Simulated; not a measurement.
# As on the N site in BN: how the atoms around it move

As on the N site in BN, a crystal with space group P6₃mc: charge state +1, in a supercell of 128 atoms whose total spin moment was set to 1 μB. The atoms were relaxed with r²SCAN.

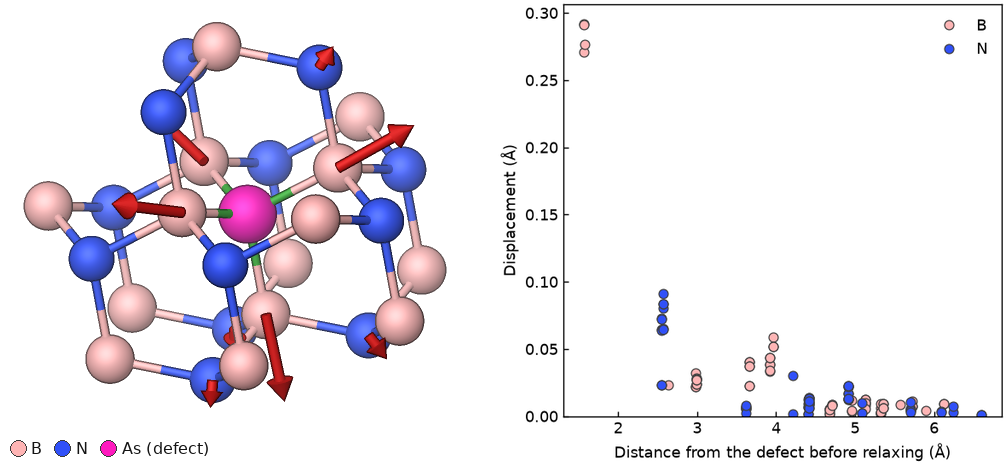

Left: the surroundings of the defect before relaxing, with arrows 5 times as long as the displacements. Right: how far each other atom moves.

The nearest neighbours of the As atom are four B. Their distance from it grows from 1.56 to 1.85 Å on average. The largest displacement of another atom is 0.29 Å; beyond 4.9 Å, half the shortest distance between a defect and its periodic image, no atom moves by more than 0.02 Å.

Run time: 8.6 min on 4 threads of Arm Neoverse V1, shared host (relaxation of atoms, r2SCAN, spin-polarised, B64AsN63, 128 atoms, charge +1, k-mesh 1×1×1, cutoff 500 eV).
